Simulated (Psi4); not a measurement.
# C3H4 (SMILES [CH]C=C): levels of theory compared

Wanted: a comparison of 4 runs (USVWN5/STO-3G, UMP2/6-311+G**, UCCSD/6-31G**) of C3H4. 

The results are computed with Psi4 1.11.

1 further run of the same task is left out (set aside as unsound or not needed).

### Step 1. The structure to begin with

C3H4: 7 atoms, total charge 0, spin state triplet. SMILES: `[CH]C=C`. The coordinates come from a GFN2-xTB relaxation.

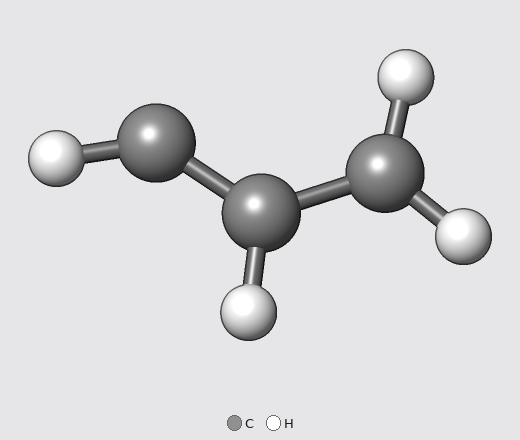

Viewed from a chosen angle; carbon grey, hydrogen white.

### Step 2. The energy at USVWN5/STO-3G (run 1)

Input file run.py:

```python
import psi4

psi4.set_memory(1600000000)
psi4.set_num_threads(1)
psi4.set_output_file('psi4.out', False)

geom = psi4.geometry("""
0 3
C     -2.66107453    -0.09197297    -0.18224519
C     -0.17304222    -0.00941084    -0.65227677
C      1.74128814     0.06166176     1.11289751
H     -4.34277961    -0.14450736    -1.28850976
H      0.42146562     0.00083148    -2.64079777
H      1.32363977     0.06151059     3.10002012
H      3.69050284     0.12188734     0.55089296
units bohr
symmetry c1
no_reorient
no_com
""")

options = {'basis': 'STO-3G', 'reference': 'uks', 'puream': True, 'e_convergence': 1e-09, 'd_convergence': 1e-08, 'scf_type': 'pk', 'dft_radial_points': 99, 'dft_spherical_points': 590, 'maxiter': 200}
psi4.set_options(options)

e, wfn = psi4.energy('scf', dft_functional={"name": "SVWN5", "x_functionals": {"LDA_X": {}}, "c_functionals": {"LDA_C_VWN": {}}}, return_wfn=True)
psi4.oeprop(wfn, 'QUADRUPOLE', 'MAYER_INDICES', 'DIPOLE')
print(f'scf energy: {e:.10f} Eh')
```

Command:

```console
$ python run.py
```

psi4.out:

```text
[...]
  Running in c1 symmetry.
[...]
  Nuclear repulsion =   59.227790235082011
[...]
  Multiplicity = 3
[...]
  Nalpha       = 12
  Nbeta        = 10
[...]
    Number of basis functions: 19
[...]
   @UKS iter   1:  -113.99245815077907   -1.22891e+00   3.67168e-03 DIIS/ADIIS
[...]
   @UKS iter  12:  -113.99984585962521   -1.13687e-13   2.67458e-09 DIIS
[...]
   @S^2 Observed:                2.017979609E+00
[...]
    Orbital Energies [Eh]
    ---------------------
    Alpha Occupied:
       1A     -9.593959     2A     -9.572625     3A     -9.559731
       4A     -0.670318     5A     -0.560404     6A     -0.443226
       7A     -0.393258     8A     -0.325034     9A     -0.289878
      10A     -0.228761    11A     -0.117061    12A     -0.085210
    Alpha Virtual:
      13A      0.123833    14A      0.322720    15A      0.405746
      16A      0.427661    17A      0.490767    18A      0.602054
      19A      0.690708
    Beta Occupied:
[...]
  @UKS Final Energy:  -113.99984585962521
   => Energetics <=
    Nuclear Repulsion Energy =             59.2277902350820113
    One-Electron Energy =                -271.7657364965575653
    Two-Electron Energy =                 115.1934482247949205
    DFT Exchange-Correlation Energy =     -16.6553478229445737
    Empirical Dispersion Energy =           0.0000000000000000
    VV10 Nonlocal Energy =                  0.0000000000000000
    Total Energy =                       -113.9998458596252107
[...]
 Multipole Moments:
 ------------------------------------------------------------------------------------
     Multipole            Electronic (a.u.)      Nuclear  (a.u.)        Total (a.u.)
 ------------------------------------------------------------------------------------
 L = 1.  Multiply by 2.5417464519 to convert [e a0] to [Debye]
 Dipole X            :          5.4608949           -5.4641430           -0.0032481
 Dipole Y            :          0.1986992           -0.1986103            0.0000889
 Dipole Z            :         -1.5861892            1.3918589           -0.1943304
 Magnitude           :                                                    0.1943576
 L = 2.  Multiply by 1.3450342976 to convert [e a0^2] to [Debye ang]
 Quadrupole XX       :       -106.6962063           95.2692754          -11.4269309
 Quadrupole XY       :         -3.2094640            3.2816352            0.0721712
[...]
```

On the terminal:

```text
scf energy: -113.9998458596 Eh
```

Run time: 3.6 s. Hardware: 1 thread of AMD EPYC 9R45 (Zen 5), shared host; peak memory 0.27 GiB.

### Step 3. A single-point energy at UMP2/6-311+G(d,p) (density fitting for correlation, C-PCM acetone) (run 2)

Input file c3h4.sdf:

```

     RDKit          3D

  7  6  0  0  0  0  0  0  0  0999 V2000
   -1.4082   -0.0487   -0.0964 C   0  0  0  0  0  3  0  0  0  0  0  0
   -0.0916   -0.0050   -0.3452 C   0  0  0  0  0  0  0  0  0  0  0  0
    0.9214    0.0326    0.5889 C   0  0  0  0  0  3  0  0  0  0  0  0
   -2.2981   -0.0765   -0.6818 H   0  0  0  0  0  0  0  0  0  0  0  0
    0.2230    0.0004   -1.3975 H   0  0  0  0  0  0  0  0  0  0  0  0
    0.7004    0.0326    1.6405 H   0  0  0  0  0  0  0  0  0  0  0  0
    1.9529    0.0645    0.2915 H   0  0  0  0  0  0  0  0  0  0  0  0
  2  1  2  0
  3  2  1  0
  4  1  1  0
  5  2  1  0
  6  3  1  0
  7  3  1  0
M  RAD  2   1   2   3   2
M  END
$$$$
```

Input file job.py:

```python
import psi4
from rdkit import Chem

psi4.set_memory(1600000000)
psi4.set_num_threads(1)
psi4.set_output_file('psi4.out', False)

rd = Chem.SDMolSupplier('c3h4.sdf', removeHs=False, sanitize=False)[0]
xyz = rd.GetConformer().GetPositions()
atoms = '\n'.join(f'{a.GetSymbol()} {x:.4f} {y:.4f} {z:.4f}' for a, (x, y, z) in zip(rd.GetAtoms(), xyz))
m = psi4.geometry('0 3\n' + atoms + '\nsymmetry c1')

options = {'basis': '6-311+G**', 'reference': 'uhf', 'mp2_type': 'df', 'scf_type': 'direct', 'pcm': True}
psi4.set_options(options)
psi4.pcm_helper("""
  Units = Angstrom
  Medium {
    SolverType = CPCM
    Solvent = Acetone
  }
  Cavity {
    Type = GePol
    RadiiSet = UFF
    Scaling = False
    Area = 0.4
    Mode = Implicit
  }
""")

e = psi4.energy("mp2", molecule=m)
print(f'total energy {e:.8f} hartree = {e * 27.211386:.5f} eV')
for k, v in sorted(psi4.core.scalar_variables().items()):
    print(f'{k:45s} {v:18.10f}')
```

Command:

```console
$ python job.py
```

psi4.out:

```text
[...]
  Running in c1 symmetry.
[...]
  Nuclear repulsion =   59.227730271860842
[...]
  Multiplicity = 3
[...]
  Nalpha       = 12
  Nbeta        = 10
[...]
    Number of basis functions: 90
[...]
   @DF-UHF iter   1:  -115.74513428395377   -8.57697e-01   4.07663e-03 DIIS/ADIIS
[...]
   @UHF iter  20:  -115.86166088371753   -4.83169e-12   8.27477e-09 DIIS
[...]
   @S^2 Observed:                2.217085786E+00
[...]
    Orbital Energies [Eh]
    ---------------------
    Alpha Occupied:
       1A    -11.255194     2A    -11.235276     3A    -11.228727
       4A     -1.093597     5A     -0.955205     6A     -0.754960
       7A     -0.669281     8A     -0.597452     9A     -0.546599
      10A     -0.480382    11A     -0.412801    12A     -0.349068
    Alpha Virtual:
      13A      0.077837    14A      0.087723    15A      0.099114
      16A      0.114978    17A      0.122521    18A      0.135156
      19A      0.138820    20A      0.151368    21A      0.167493
      22A      0.187082    23A      0.201918    24A      0.223118
      25A      0.252229    26A      0.289997    27A      0.313096
[...]
  @UHF Final Energy:  -115.86166088371753
   => Energetics <=
    Nuclear Repulsion Energy =             59.2277302718608425
    One-Electron Energy =                -272.1732993246575916
    Two-Electron Energy =                  97.0864592936526947
    PCM Polarization Energy =              -0.0025511245734895
    Total Energy =                       -115.8616608837175335
  UHF NO Occupations:
  HONO-2 :   10  A 1.8979451
[...]
 Multipole Moments:
 ------------------------------------------------------------------------------------
     Multipole            Electronic (a.u.)      Nuclear  (a.u.)        Total (a.u.)
 ------------------------------------------------------------------------------------
 L = 1.  Multiply by 2.5417464519 to convert [e a0] to [Debye]
 Dipole X            :         -1.0412972            1.1376290            0.0963318
 Dipole Y            :         -0.0373415            0.0414225            0.0040809
 Dipole Z            :          0.0011343           -0.2897607           -0.2886264
 Magnitude           :                                                    0.3043052
[...]
```

Standard output:

```text
total energy -116.27364031 hartree = -3163.96691 eV
CURRENT CORRELATION ENERGY                         -0.4119794230
CURRENT ENERGY                                   -116.2736403067
CURRENT REFERENCE ENERGY                         -115.8616608837
CUSTOM SCS-MP2 CORRELATION ENERGY                  -0.4131999716
CUSTOM SCS-MP2 TOTAL ENERGY                      -116.2748608554
DD SOLVATION ENERGY                                 0.0000000000
HF KINETIC ENERGY                                 115.9477225620
HF POTENTIAL ENERGY                              -231.8093834457
HF TOTAL ENERGY                                  -115.8591097591
MP2 CORRELATION ENERGY                             -0.4119794230
MP2 DOUBLES ENERGY                                 -0.4119794230
MP2 OPPOSITE-SPIN CORRELATION ENERGY               -0.3183155738
MP2 SAME-SPIN CORRELATION ENERGY                   -0.0936638491
MP2 SINGLES ENERGY                                 -0.0000000000
MP2 TOTAL ENERGY                                 -116.2736403067
NUCLEAR REPULSION ENERGY                           59.2277302719
ONE-ELECTRON ENERGY                              -272.1732993247
PCM POLARIZATION ENERGY                            -0.0025511246
PE ENERGY                                           0.0000000000
SCF ITERATION ENERGY                             -115.8616608837
SCF ITERATIONS                                     20.0000000000
SCF TOTAL ENERGY                                 -115.8616608837
SCS-MP2 CORRELATION ENERGY                         -0.4131999716
SCS-MP2 TOTAL ENERGY                             -116.2748608554
TWO-ELECTRON ENERGY                                97.0864592937
```

Run time: 6 s. Hardware: 1 thread of AMD EPYC 9R45 (Zen 5), shared host; peak memory 0.26 GiB.

Run 3 isn't shown in full; the table further down has it.

### Step 4. The energy at UCCSD/6-31G(d,p) (spherical functions) (run 4)

Input file job.json:

```json
{
 "schema_name": "qcschema_input",
 "schema_version": 1,
 "molecule": {
  "schema_name": "qcschema_molecule",
  "schema_version": 2,
  "symbols": ["C", "C", "C", "H", "H", "H", "H"],
  "geometry": [-2.66107453, -0.09197297, -0.18224519, -0.17304222, -0.00941084, -0.65227677, 1.74128814, 0.06166176, 1.11289751, -4.34277961, -0.14450736, -1.28850976, 0.42146562, 0.00083148, -2.64079777, 1.32363977, 0.06151059, 3.10002012, 3.69050284, 0.12188734, 0.55089296],
  "molecular_charge": 0,
  "molecular_multiplicity": 3,
  "fix_symmetry": "c1"
 },
 "driver": "energy",
 "model": {
  "method": "ccsd",
  "basis": "6-31G**"
 },
 "keywords": {
  "reference": "uhf",
  "puream": true,
  "e_convergence": 1e-09,
  "d_convergence": 1e-08,
  "scf_type": "pk",
  "num_frozen_docc": 3,
  "maxiter": 200
 }
}
```

Command:

```console
$ psi4 --qcschema job.json -n 1 --memory 1600MB
```

stdout:

```text
[...]
  Running in c1 symmetry.
[...]
  Nuclear repulsion =   59.227790235082011
[...]
  Multiplicity = 3
[...]
  Nalpha       = 12
  Nbeta        = 10
[...]
    Number of basis functions: 62
[...]
   @UHF iter   1:  -115.74742286354331   -8.57593e-01   4.50722e-03 ADIIS/DIIS
[...]
   @UHF iter  15:  -115.83587173090417   -2.71427e-12   5.57976e-09 DIIS
[...]
   @S^2 Observed:                2.230761409E+00
[...]
    Orbital Energies [Eh]
    ---------------------
    Alpha Occupied:
       1A    -11.249095     2A    -11.231474     3A    -11.222906
       4A     -1.085158     5A     -0.949574     6A     -0.750283
       7A     -0.662466     8A     -0.590531     9A     -0.542106
      10A     -0.472504    11A     -0.406812    12A     -0.344270
    Alpha Virtual:
      13A      0.229501    14A      0.255790    15A      0.292029
      16A      0.313677    17A      0.352792    18A      0.466534
      19A      0.528285    20A      0.675715    21A      0.726633
      22A      0.732103    23A      0.785241    24A      0.793861
      25A      0.843363    26A      0.897652    27A      0.928372
[...]
  @UHF Final Energy:  -115.83587173090417
   => Energetics <=
    Nuclear Repulsion Energy =             59.2277902350820113
    One-Electron Energy =                -272.2230748361848214
    Two-Electron Energy =                  97.1594128701986364
    Total Energy =                       -115.8358717309041737
  UHF NO Occupations:
  HONO-2 :   10  A 1.8903433
  HONO-1 :   11  A 1.0000000
[...]
 Multipole Moments:
 ------------------------------------------------------------------------------------
     Multipole            Electronic (a.u.)      Nuclear  (a.u.)        Total (a.u.)
 ------------------------------------------------------------------------------------
 L = 1.  Multiply by 2.5417464519 to convert [e a0] to [Debye]
 Dipole X            :         -1.0782604            1.1376009            0.0593405
 Dipole Y            :         -0.0387245            0.0413494            0.0026249
 Dipole Z            :          0.0816251           -0.2897888           -0.2081637
 Magnitude           :                                                    0.2164724
[...]
      * MP2 total energy                      = -116.169852763637763
[...]
      * CCSD total energy                     = -116.216622169977981
[...]
```

The result, in JSON:

```text
{
 "driver": "energy",
 "model": {
  "method": "ccsd",
  "basis": "6-31G**"
 },
 "success": true,
 "return_result": -116.21662216997798,
 "properties": {
  "calcinfo_nbasis": 62,
  "calcinfo_nmo": 62,
  "calcinfo_nalpha": 12,
  "calcinfo_nbeta": 10,
  "calcinfo_natom": 7,
  "nuclear_repulsion_energy": 59.22779023508201,
  "return_energy": -116.21662216997798,
  "scf_one_electron_energy": -272.2230748361848,
  "scf_two_electron_energy": 97.15941287019864,
  "scf_dipole_moment": [0.05934049240502137, 0.0026248829572101326, -0.20816365009877152],
  "scf_total_energy": -115.83587173090417,
  "scf_iterations": 15,
  "mp2_same_spin_correlation_energy": -0.08045768233650427,
  "mp2_opposite_spin_correlation_energy": -0.2535233503975128,
  "mp2_singles_energy": -3.591601626839047e-28,
  "mp2_doubles_energy": -0.333981032734017,
  "mp2_correlation_energy": -0.333981032734017,
  "mp2_total_energy": -116.16985276363776,
  "ccsd_same_spin_correlation_energy": -0.07859186907394597,
  "ccsd_opposite_spin_correlation_energy": -0.3021585700002816,
  "ccsd_singles_energy": -5.762925901772253e-17,
  "ccsd_doubles_energy": -0.38075043907422756,
  "ccsd_correlation_energy": -0.3807504390742277,
  "ccsd_total_energy": -116.21662216997798,
  "ccsd_iterations": 20
 }
}
```

Wall time 9.9 s (1 thread of AMD EPYC 9R45 (Zen 5), shared host); peak memory 0.32 GiB.

### Step 5. The series

```
run                                                                             level  integrals         integration grid  energy (Eh)  HOMO energy (eV)  LUMO energy (eV)   ⟨S²⟩  wall time
  1                                                                     USVWN5/STO-3G         pk  99 radial × 590 angular  -113.999846             -2.32             -0.32  2.018      3.6 s
  2                   UMP2/6-311+G** (density fitting for correlation, C-PCM acetone)     direct                        –  -116.273640             -9.50              1.80  2.217        6 s
  3  UMP2/6-311+G** (density fitting, density fitting for correlation, C-PCM acetone)         df                        –  -116.273599             -9.50              1.80  2.217      3.6 s
  4                                               UCCSD/6-31G** (spherical functions)         pk                        –  -116.216622             -9.37              3.72  2.231      9.9 s
```

### Step 6. Summary of results

| quantity | value |
| --- | --- |
| run 4: total energy | -116.21662 Eh |
| run 4: HOMO energy (Hartree–Fock orbitals) (highest over α and β) | -9.37 eV |
| run 4: LUMO energy (Hartree–Fock orbitals) (lowest over α and β) | 3.72 eV |
| run 4: correlation energy (3 core orbitals frozen) | -380.8 mEh |
| run 4: ⟨S²⟩ of the reference determinant | 2.231 |
| run 4: T1 diagnostic | 0.041 |

In run 1 the basis is minimal, so the values are rough. Spin contamination of the reference: run 4 ⟨S²⟩ = 2.23, run 3 ⟨S²⟩ = 2.22, run 2 ⟨S²⟩ = 2.22. All runs together took 23 s, the longest 9.9 s.
